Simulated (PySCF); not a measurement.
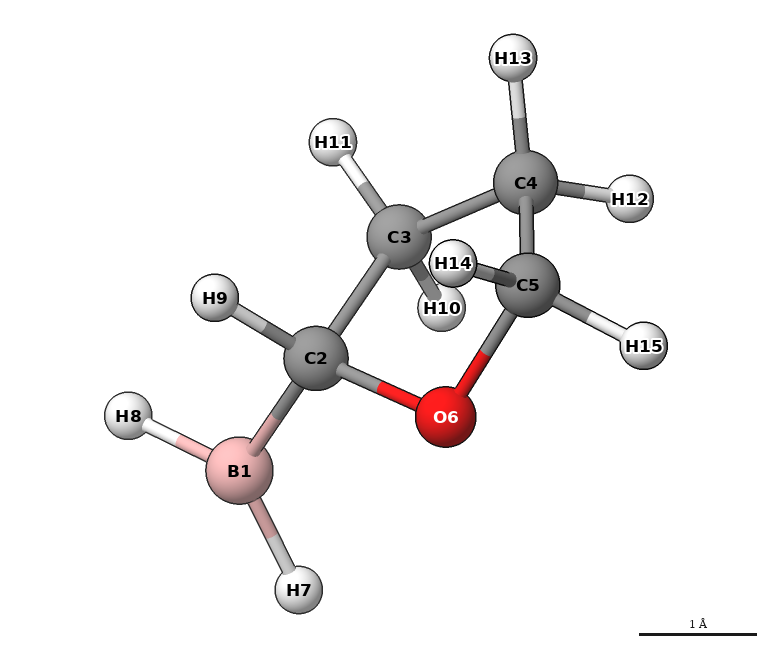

The view is orthographic, and the bar gives the scale. Geometry: a frame of a GFN2-xTB molecular-dynamics simulation, not a minimum.

Give an XYZ file in the frame of the picture: x to the right, y up, z towards the viewer, origin at the mean of the atomic positions.

```xyz
15
C4H9BO
B   -1.44  -1.42  -0.97
C   -0.78  -0.46   0.15
C   -0.07   0.58  -0.70
C    1.02   1.05   0.25
C    1.04   0.17   1.41
O    0.33  -0.96   0.90
H   -0.93  -2.45  -1.43
H   -2.40  -0.95  -1.55
H   -1.65   0.06   0.62
H    0.29  -0.03  -1.67
H   -0.64   1.40  -1.20
H    1.91   0.91  -0.29
H    0.91   2.12   0.54
H    0.39   0.35   2.37
H    2.03  -0.35   1.57
```

The PBE0/pcSseg-1 NMR shielding run behind this (15 atoms in its input) took 36 s (wall time) on one thread (processor not recorded).
